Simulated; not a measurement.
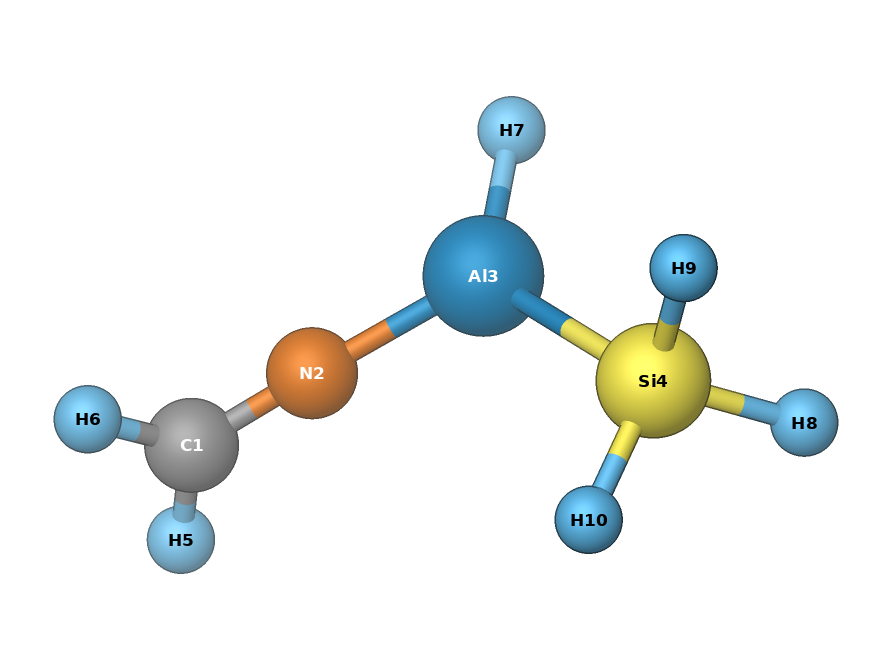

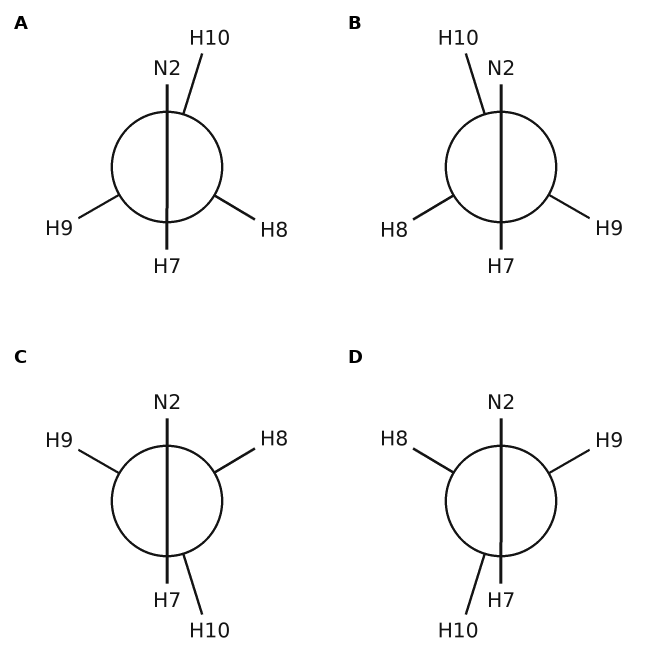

Distant atoms are faded towards the background colour. Bonds that would overlap in a projection are set slightly apart. The geometry was computed by an optimisation with PBE0-D4/def2-TZVP.

Q: Which Newman projection shows the view along Al3–Si4, with Al3 in front?

A: A. The torsion angle N2–Al3–Si4–H8 is 121°, anticlinal.

The PBE0-D4/def2-TZVP relaxation behind this (10 atoms in its input) needed 3.9 min of wall time on 2 threads of Intel Xeon 6975P-C. The host was shared, so the time is rough. The program was a development build.
